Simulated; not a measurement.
Molecular dynamics of CH₆ (part 2 of 2)

The same run, continued: CH₆ (disordered cell, 21 atoms in the cell); DFT PBE, scalar-relativistic, plane waves, PAW, no spin polarisation; cutoff 420 eV, 1×1×1 k-mesh, Fermi–Dirac smearing of 0.02 eV. It belongs to a series of runs on one base structure; here: dynamics from the start.

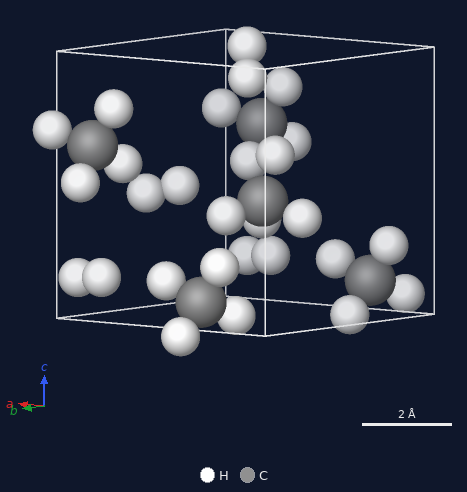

Fig. 1: The geometry at step 167 of the log (spheres-only view of the cell of the calculation, seen at an oblique angle).

Trajectory as extended XYZ (Å, eV, eV/Å), 10 of the 301 frames kept, from step=0 to step=300
```
21
Lattice="6.0659 0.0000 0.0000 0.0000 6.0659 0.0000 0.0000 0.0000 6.0659" Properties=species:S:1:pos:R:3:forces:R:3 step=0 time_fs=0.0 energy=-1042.87441 temperature=238.1
H     4.8169    6.2552    1.3882    0.0101   0.0003   0.0300
H     4.8458    6.2478    0.6256    0.0087  -0.0021  -0.0478
H     2.4118    2.9577    6.1237   -0.2385   0.1098  -0.2057
H     2.0306    3.1509    5.4816    0.2656  -0.1037   0.2458
H     5.6573    3.2240    2.6313   -0.1057  -0.0489  -0.0123
H     4.8993    3.1168    2.5948    0.0782   0.0508   0.0305
C     1.6821    6.0981    0.6368   -0.0059   0.0597  -0.0073
H     1.0662    6.1777    1.5378    0.0256  -0.0088  -0.0338
H     1.4764    6.9424   -0.0329    0.0223  -0.0487   0.0596
H     1.4624    5.1589    0.1148    0.0109   0.0207   0.0194
H     2.7469    6.1114    0.9214   -0.0523   0.0055  -0.0426
C     2.4345    3.1043    2.5908   -0.0764  -0.0456  -0.1006
H     2.8167    2.1626    2.1773   -0.0265   0.0517   0.0729
H     1.3375    3.1533    2.4161    0.0920  -0.0037   0.0212
H     2.9072    3.9629    2.1024   -0.0136   0.0085   0.0448
H     2.6123    3.1362    3.6820    0.0092  -0.0120  -0.0093
C     4.7696    0.1990    4.1928   -0.0462  -0.0461  -0.0449
H     4.1377   -0.6989    4.1314    0.1144   0.1447   0.0215
H     5.7452   -0.0533    4.6234   -0.0637   0.0030  -0.0677
H     4.2755    0.9635    4.8078    0.0326  -0.0418  -0.0865
H     4.9236    0.6098    3.1746   -0.0408  -0.0933   0.1127
21
Lattice="6.0659 0.0000 0.0000 0.0000 6.0659 0.0000 0.0000 0.0000 6.0659" Properties=species:S:1:pos:R:3:forces:R:3 step=33 time_fs=16.5 energy=-1042.56705 temperature=133.1
H     5.0391    6.1207    1.3722   -0.0870   0.0632  -0.1165
H     4.7535    6.1598    0.6617    0.0549   0.0056   0.0701
H     2.6086    3.2369    6.1647   -0.3690  -0.2523  -0.4204
H     2.2567    2.9819    5.5181    0.3213   0.1726   0.3908
H     5.4605    2.9940    2.7707    0.5623  -0.0664   0.1427
H     4.8174    3.2042    2.4592   -0.3139   0.1294  -0.0897
C     1.7539    6.0772    0.6563   -0.8665   0.6270   0.4226
H     1.0961    6.1461    1.5438    0.3664   0.1596  -0.1718
H     1.4578    6.8570   -0.0549   -0.1795  -0.1410  -0.1073
H     1.6008    5.0846    0.2470    0.2953  -0.2025  -0.3461
H     2.7825    6.3100    0.9274    0.3754  -0.3798   0.1971
C     2.4187    3.0858    2.5758    0.6898   0.5181  -0.8495
H     2.8544    2.1495    2.1939   -0.7979  -0.0760   0.2898
H     1.3622    3.3166    2.3929   -0.2252  -0.3649  -0.8035
H     3.0735    3.8698    2.1403   -0.5256   0.1058   0.2876
H     2.4449    3.1629    3.6490    0.6478  -0.1694   1.1437
C     4.7709    0.2261    4.1510    0.5734   1.0894  -0.5510
H     4.2350   -0.6957    4.0246   -0.4970  -0.5041   0.1349
H     5.8123    0.0179    4.4297   -0.1644   0.0974  -0.0145
H     4.3084    0.9346    4.8557   -0.0119  -0.3938   0.1318
H     4.7577    0.7754    3.1773    0.1512  -0.4180   0.2594
21
Lattice="6.0659 0.0000 0.0000 0.0000 6.0659 0.0000 0.0000 0.0000 6.0659" Properties=species:S:1:pos:R:3:forces:R:3 step=67 time_fs=33.5 energy=-1042.62706 temperature=196.8
H     5.0928    5.9821    1.3407    0.1460   0.0243   0.2041
H     4.7349    6.1135    0.6906   -0.0250   0.0362  -0.2336
H     2.6659    3.2311    6.2522   -0.0254  -0.1726  -0.1156
H     2.7653    2.8020    5.6249   -0.1064   0.1290   0.0020
H     5.7880    2.9549    2.6807   -0.4479   0.1851  -0.1419
H     5.0761    3.1723    2.4674    0.2367  -0.1515   0.1707
C     1.8376    6.0552    0.6468   -0.4048  -0.2411  -1.0841
H     1.2206    6.1272    1.5341    0.0124   0.1704   0.4488
H     1.5077    6.8205   -0.0961    0.2959  -0.3824   0.4488
H     1.6557    5.0510    0.2069    0.1253   0.4014   0.0548
H     2.9137    6.1485    0.8589   -0.1635   0.0891   0.1376
C     2.4275    3.0496    2.5844   -0.2821   1.0283   1.5447
H     2.8428    2.2023    2.1219    0.8020  -1.2493  -0.7357
H     1.3530    3.0852    2.2604    0.5211   0.3056   0.3432
H     2.9944    3.9700    2.3108   -0.4952  -0.4580   0.1657
H     2.5148    2.8685    3.7239   -0.2473   0.4031  -1.1524
C     4.8189    0.2234    4.0862    0.5321  -1.1213   0.3897
H     4.3154   -0.7402    3.9419   -0.1533   0.1112  -0.0720
H     5.8725   -0.0144    4.3025   -0.1857   0.2926  -0.0514
H     4.3665    0.7412    4.9220   -0.1307   0.2149   0.4334
H     4.7283    0.8359    3.2117   -0.0042   0.3853  -0.7565
21
Lattice="6.0659 0.0000 0.0000 0.0000 6.0659 0.0000 0.0000 0.0000 6.0659" Properties=species:S:1:pos:R:3:forces:R:3 step=100 time_fs=50.0 energy=-1042.60284 temperature=165.8
H     5.1070    6.0106    1.2199   -0.1243   0.0157  -0.3157
H     4.7934    5.9814    0.5091    0.3035   0.0364   0.5598
H     2.7214    2.8600    6.2679   -0.2206   0.0999   0.3677
H     3.0764    2.7746    5.6189    0.1039   0.0201  -0.5572
H     5.7570    3.1407    2.5369   -0.3457  -0.0202   0.1215
H     4.9944    3.1304    2.6697    0.3040   0.0066  -0.0974
C     1.8930    6.0555    0.5963    0.2492  -0.2245   1.3142
H     1.3644    6.2058    1.5495   -0.1238  -0.0012  -0.2783
H     1.6806    6.8258   -0.1074   -0.1608   0.7533  -0.5524
H     1.6621    5.0987    0.1827   -0.4426  -0.8763  -0.3795
H     2.9563    6.0141    0.8476    0.2919   0.2369  -0.0808
C     2.5082    2.9839    2.6072    0.2261  -0.6816  -1.1531
H     3.0049    2.1439    2.0503   -0.2596   0.9443   0.2139
H     1.4465    3.0329    2.3070   -0.2183  -0.2210   0.2034
H     2.8965    3.9774    2.4244    0.5042   0.1668  -0.2786
H     2.6218    2.7490    3.6462   -0.1483  -0.1641   1.2269
C     4.8926    0.1806    4.0847   -0.4331   0.3888  -0.6275
H     4.4542   -0.7603    3.7624   -0.1867  -0.3423   0.1021
H     5.9596    0.0313    4.2051    0.2372   0.0712   0.3349
H     4.3750    0.5518    4.9983    0.4202  -0.1276  -0.4968
H     4.7412    0.8853    3.2387    0.0235  -0.0811   0.3732
21
Lattice="6.0659 0.0000 0.0000 0.0000 6.0659 0.0000 0.0000 0.0000 6.0659" Properties=species:S:1:pos:R:3:forces:R:3 step=133 time_fs=66.5 energy=-1042.42147 temperature=159.4
H     5.3778    6.0617    1.1771   -0.4507  -0.1074  -0.3216
H     4.8885    5.9257    0.5865    0.2678   0.1570   0.5047
H     2.9575    2.6402    6.1585   -0.1979  -0.2407   0.5947
H     3.1100    3.0264    5.5463    0.0496   0.3407  -0.6201
H     5.5223    3.3204    2.5855   -0.5377  -0.5057   0.3846
H     4.8841    2.9522    2.8670    0.8381   0.4363  -0.3428
C     1.8882    6.0635    0.6481    0.0734   0.0530  -2.0064
H     1.1950    6.3586    1.4023   -0.5466  -0.0434   0.8345
H     1.8070    6.8272   -0.1637    0.0965  -0.3728   0.4062
H     1.6289    5.0875    0.1646    0.2750   0.5021   0.6376
H     2.9124    6.1017    1.0250    0.2552  -0.2658   0.1477
C     2.5444    2.9064    2.5871    0.0132   1.7179   0.9247
H     3.2245    2.2150    2.1332    0.1692  -0.8713  -0.3946
H     1.4739    2.8033    2.2406    0.7566   0.1484   0.2806
H     2.9907    3.9222    2.3729   -0.8678  -0.7549  -0.0321
H     2.6315    2.8043    3.7133   -0.2743  -0.1651  -0.7242
C     4.9798    0.0894    4.0273   -0.2317  -0.9269   0.8298
H     4.6367   -0.8877    3.5804    0.6673   0.9148   0.1240
H     6.0234    0.1126    4.3744   -0.1105  -0.4900  -0.2324
H     4.3613    0.2274    4.9432    0.1409   0.1762  -0.4631
H     4.8690    0.9338    3.3663   -0.3856   0.2979  -0.5317
21
Lattice="6.0659 0.0000 0.0000 0.0000 6.0659 0.0000 0.0000 0.0000 6.0659" Properties=species:S:1:pos:R:3:forces:R:3 step=167 time_fs=83.5 energy=-1042.42887 temperature=221.6
H     5.4523    6.0573    0.9670   -0.0324   0.0209  -0.0581
H     4.6955    6.1443    1.0268   -0.0563  -0.0511  -0.0405
H     3.0840    2.9130    6.1269   -0.1790   0.0698  -0.0859
H     2.8747    3.1484    5.4309    0.0323  -0.1022   0.1439
H     5.6023    3.4215    2.6591   -0.2547  -0.4926   0.1533
H     5.0142    2.9452    2.8321    0.4700   0.2991  -0.1166
C     1.8590    6.0704    0.6463    0.2691   0.5774   2.4585
H     1.1476    6.2797    1.5013    0.8318  -0.0316  -0.6538
H     1.8126    6.8616   -0.0677   -0.1646   0.4937  -0.7570
H     1.6221    5.1076    0.2815   -0.2732  -1.1269  -0.8611
H     2.9093    6.0272    1.0590   -0.5848   0.0802  -0.1083
C     2.5887    2.9610    2.6379   -0.1257  -2.1430  -0.9648
H     3.2370    2.1962    2.1317   -0.4243   0.5990   0.4682
H     1.5763    2.7861    2.3030   -0.8827  -0.0181  -0.8273
H     2.8598    3.9388    2.3690    0.5527   1.4245   0.1368
H     2.4365    2.6997    3.6702    0.7714   0.2671   1.1465
C     5.0250   -0.0091    3.9963   -0.0001   0.9368  -0.6076
H     4.9189   -0.9616    3.5107    0.0649  -0.7070  -0.2320
H     6.0541    0.1673    4.2936    0.2813  -0.0902   0.0775
H     4.3848    0.0231    4.8725   -0.2338   0.2092   0.1568
H     4.7620    0.7543    3.2276   -0.0618  -0.2150   0.5713
21
Lattice="6.0659 0.0000 0.0000 0.0000 6.0659 0.0000 0.0000 0.0000 6.0659" Properties=species:S:1:pos:R:3:forces:R:3 step=200 time_fs=100.0 energy=-1042.51363 temperature=289.1
H     5.1547    5.9981    0.8106   -0.0588   0.0312   0.1340
H     4.5172    6.0644    1.2391    0.4162  -0.0317  -0.1432
H     2.8323    3.2208    6.0506   -0.2498  -0.2499  -0.2509
H     2.5549    2.9290    5.3880    0.1864   0.1743   0.4128
H     6.0502    3.0637    2.7459   -0.1894  -0.0621   0.0103
H     5.2873    3.0892    2.7364   -0.1170  -0.0994  -0.0171
C     1.8710    6.0617    0.7139   -0.3828  -1.2461  -2.9859
H     1.2433    6.1448    1.5490   -1.2730   0.1979   1.2016
H     1.7646    6.9132   -0.0042    0.2199  -0.4252   0.6968
H     1.6347    5.1001    0.1074    0.2243   1.3623   1.0044
H     2.8723    5.9389    1.0860    0.8832   0.1563   0.0632
C     2.5746    2.9775    2.6304    0.3960   1.4930   0.0724
H     3.2336    2.3991    1.9706    0.1378   0.0236   0.0252
H     1.5340    2.8837    2.2311    0.4100  -0.0380   0.4152
H     2.8643    4.0911    2.6066   -0.3390  -1.5506  -0.0011
H     2.6859    2.6125    3.6867   -0.2578   0.1290  -0.6104
C     5.0910   -0.0882    4.0026   -0.1918  -0.1008   0.3641
H     5.1397   -1.1281    3.6370   -0.3450   0.2064   0.2805
H     6.1330    0.2256    4.1155   -0.0682   0.3183  -0.0183
H     4.5522    0.0257    4.9789    0.4243  -0.3447  -0.5417
H     4.5535    0.5296    3.2741    0.1747   0.0562  -0.1117
21
Lattice="6.0659 0.0000 0.0000 0.0000 6.0659 0.0000 0.0000 0.0000 6.0659" Properties=species:S:1:pos:R:3:forces:R:3 step=233 time_fs=116.5 energy=-1042.60711 temperature=268.3
H     5.3071    5.9590    0.7538    0.2527   0.0091  -0.0886
H     4.7153    5.9610    1.2242   -0.1540  -0.0030   0.2136
H     2.2489    3.1676    6.2189    0.3622  -0.2342  -0.6045
H     2.5658    2.8864    5.5612   -0.3349   0.2764   0.4647
H     6.0246    2.6081    2.6056   -0.4404   0.3084  -0.0027
H     5.4284    3.0924    2.5284    0.1415  -0.3586   0.0608
C     1.8579    6.0360    0.7215    0.2428   0.6737   1.1728
H     1.2136    5.9685    1.6297    0.5007   0.0135  -0.5019
H     1.7740    7.0250    0.2779   -0.1670   0.4587  -0.0283
H     1.5253    5.3506   -0.0262   -0.0164  -0.8856  -0.5200
H     2.9417    5.9265    0.9918   -0.6069  -0.3034  -0.1497
C     2.6340    3.0796    2.6392    0.1485  -1.0894   0.2090
H     3.3233    2.6967    1.8910    0.2777   0.0024  -0.2269
H     1.6045    2.9404    2.2863   -0.0227   0.2367   0.1051
H     2.8855    4.0562    2.9596    0.0114   1.4932  -0.2356
H     2.7928    2.5127    3.5563   -0.1783  -0.6918   0.3226
C     5.2070   -0.2205    3.9915    0.5740   0.3657   0.1492
H     5.3584   -1.2592    3.6881   -0.1163  -0.0180  -0.0720
H     6.1621    0.3289    3.8708   -0.4001  -0.1496  -0.0638
H     4.9235   -0.1716    5.0502    0.0135  -0.1197   0.1403
H     4.4065    0.2676    3.4405   -0.0880   0.0155  -0.3440
21
Lattice="6.0659 0.0000 0.0000 0.0000 6.0659 0.0000 0.0000 0.0000 6.0659" Properties=species:S:1:pos:R:3:forces:R:3 step=267 time_fs=133.5 energy=-1042.52592 temperature=210.9
H     5.3787    5.9103    0.7892    0.2202  -0.0422  -0.7275
H     5.0639    5.9357    1.4601   -0.3939  -0.0147   0.6119
H     1.9912    2.9874    6.0956    0.2123   0.0732  -0.0757
H     2.5793    3.1138    5.6292   -0.1626  -0.0108  -0.0091
H     5.7781    2.4623    2.5066    0.0486   0.1899  -0.0180
H     5.2173    2.9476    2.3284    0.1771  -0.1539   0.1400
C     1.8778    6.0683    0.7503    0.9581  -1.0047  -0.5613
H     1.3332    5.8862    1.6528   -0.4160   0.1088   0.6990
H     1.8577    7.1129    0.4338   -0.3253  -0.0751  -0.2774
H     1.5557    5.3083    0.0067   -0.0596   0.7518   0.0346
H     2.9358    5.8086    0.9480    0.0706   0.1525   0.0674
C     2.6745    3.0998    2.7002   -0.9500   0.4198  -0.9329
H     3.4821    3.1095    1.9291   -0.4419  -0.3157   0.5043
H     1.7091    2.8527    2.1753    0.5501   0.0067   0.1505
H     2.5273    4.1503    3.0302    0.2731  -0.6154   0.3812
H     2.7931    2.3318    3.4821    0.2826   0.4426  -0.0046
C     5.3149   -0.3119    3.9202   -0.8892  -0.6770   0.2000
H     5.5427   -1.2752    3.4438    0.2854   0.0806   0.0694
H     6.0970    0.4178    3.7503    0.1737   0.2159  -0.0849
H     5.1702   -0.4953    5.0149    0.1080   0.2115  -0.3389
H     4.3409   -0.0089    3.5011    0.2786   0.2562   0.1718
21
Lattice="6.0659 0.0000 0.0000 0.0000 6.0659 0.0000 0.0000 0.0000 6.0659" Properties=species:S:1:pos:R:3:forces:R:3 step=300 time_fs=150.0 energy=-1042.49427 temperature=258.9
H     5.1925    5.7603    0.8508   -0.4016  -0.1281  -1.1826
H     5.4197    5.8704    1.5385    0.1889   0.1348   0.8662
H     2.2095    2.8525    5.8856   -0.2272  -0.3905   0.4438
H     2.5639    3.3648    5.4866    0.2304   0.3673  -0.2855
H     5.7933    2.4423    2.9906    0.3935  -0.0746   0.4235
H     5.3509    2.6442    2.4344   -0.3877   0.2217  -0.3633
C     1.9429    6.0152    0.7713    0.3414   0.8255  -0.3142
H     1.3724    5.8850    1.6873    0.1731  -0.4319   0.1339
H     1.6951    7.0227    0.4278    0.1574   0.4870   0.0043
H     1.5818    5.4150   -0.0611    0.1634  -0.6282   0.1850
H     3.0487    5.9728    0.9250   -0.5520  -0.2387  -0.0594
C     2.5642    3.1697    2.7350   -0.1546  -0.2272  -0.2929
H     3.4595    3.1992    2.1049   -0.1070   0.1000  -0.3912
H     1.6645    2.8658    2.1678    0.3176   0.1896  -0.0887
H     2.4102    4.1612    3.1746    0.0174  -0.2016   0.1932
H     2.7639    2.3763    3.4524   -0.1021   0.0508   0.5032
C     5.4032   -0.3793    3.8179   -0.0013   0.6469   1.1009
H     5.7196   -1.2867    3.3424    0.3502  -0.5258  -0.3997
H     6.0723    0.4776    3.6771   -0.0189  -0.1547  -0.4178
H     5.3986   -0.5294    4.9107    0.0251  -0.2259   0.3452
H     4.3799   -0.1435    3.5760   -0.4061   0.2036  -0.4037
```

This output came from the following input.

Input file
```yaml
accuracy: low
crystal:
  lattice:
    - [6.065939, 0.0, 0.0]
    - [0.0, 6.065939, 0.0]
    - [0.0, 0.0, 6.065939]
  atoms:
    - { symbol: H, position: [0.79409136, 1.03119977, 0.2288475] }
    - { symbol: H, position: [0.79885591, 1.02997996, 0.10312627] }
    - { symbol: H, position: [0.39760291, 0.48759874, 1.00952888] }
    - { symbol: H, position: [0.33475325, 0.51944886, 0.90367612] }
    - { symbol: H, position: [0.93263209, 0.53148781, 0.43377788] }
    - { symbol: H, position: [0.80767016, 0.51382177, 0.42776189] }
    - { symbol: C, position: [0.27730923, 1.00529825, 0.10497915] }
    - { symbol: H, position: [0.17577494, 1.0184254, 0.25351853] }
    - { symbol: H, position: [0.24339001, 1.14449243, -0.0054166] }
    - { symbol: H, position: [0.24108576, 0.85047732, 0.01892605] }
    - { symbol: H, position: [0.45284247, 1.00748687, 0.15189572] }
    - { symbol: C, position: [0.40134717, 0.51176104, 0.42711154] }
    - { symbol: H, position: [0.46435441, 0.35652327, 0.3589455] }
    - { symbol: H, position: [0.22049615, 0.51983155, 0.39830677] }
    - { symbol: H, position: [0.47925813, 0.65330742, 0.34659286] }
    - { symbol: H, position: [0.43064528, 0.51701967, 0.60699844] }
    - { symbol: C, position: [0.78628424, 0.032811, 0.69120295] }
    - { symbol: H, position: [0.68211395, -0.11522182, 0.6810802] }
    - { symbol: H, position: [0.94712253, -0.00877971, 0.76219504] }
    - { symbol: H, position: [0.70483614, 0.15883184, 0.79258206] }
    - { symbol: H, position: [0.81167929, 0.10052187, 0.52335064] }
basis:
  ecutwfc: 420.0
kpoints:
  mp_grid: { grid: [1, 1, 1] }
hamiltonian:
  xc: pbe
scf:
  occupations: { method: fermi_dirac, width: 0.02 }
  lower_state_search: "off"
md:
  timestep: 0.5
  n_steps: 300
  ensemble: nvt_langevin
  temperature: 250.0
  initial_velocities: maxwell_boltzmann
  seed: 486541
  friction: 0.02
```

Command:
```bash
dft run input.yaml --threads 1 --pin off --max-ram 3072MiB --backend cpu --events-out ev --progress --plain --runs-dir out
```

Key numbers

| quantity | value |
| --- | --- |
| outcome | finished |
| mean temperature over the second half | 234 K |
| trajectory | 300 steps, 150 fs |
| ensemble | nvt_langevin |
| temperature in the input | 250.0 K |
| time step | 0.5 fs |
| electrons treated | 30 |
| potential energy (free energy of the electrons) (last step) | −1042.4943 eV |
| Fermi energy (last step) | −2.028 eV |
| largest force (length of the vector) (last step) | 1.277 eV/Å |
| hardware | 1 thread of INTEL XEON PLATINUM @ 2.30GHz (Emerald Rapids), 24 GiB of memory available, shared host |
| wall time | 2.4 min |
| peak memory | 0.39 GiB |

Notes

The input asks for low accuracy. The k-point mesh may be coarse for a cell of this size, so the results may not be converged. So short a trajectory is not equilibrated. The logged temperature at the start can lie below the typed one, since it is counted over all degrees of freedom.
